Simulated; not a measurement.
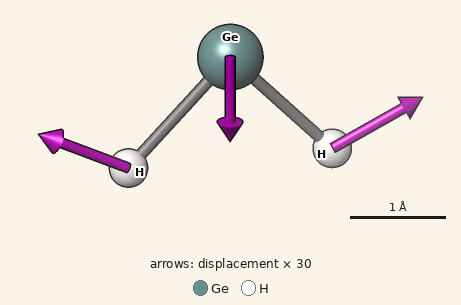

A relaxation of GeH2. The starting structure is drawn; purple arrows show the displacements, 30 times their true length. The two geometries are superimposed by the best rigid fit.

The picture is a ball-and-stick view, seen at a tilt.

The start comes from GFN2-xTB.

Method: RKS PBE0-D4/def2-TZVP. Settings: force threshold 0.005 eV/Å; at most 150 steps.

> Describe the change and its energy.

The largest moves after the best rigid fit, 0.037 Å, are those of H atoms. Largest moves by element: H 0.037 Å, Ge 0.033 Å. Some distances before and after: Ge–H 1.607 → 1.594 Å. Bond angles that change, for instance: H–Ge–H 86.5° → 90.6°. Over 2 accepted moves (3 points after the start) the energy falls by 0.29 kcal/mol. The largest force component goes from 0.35 to 0.0034 eV/Å. The line search rejected the trial step at point 1 of the run, counted from 0.

Cost: a run of the PBE0-D4/def2-TZVP relaxation behind this (3 atoms in its input) took 2.7 s on 2 threads (processor not recorded). The program was a development build.
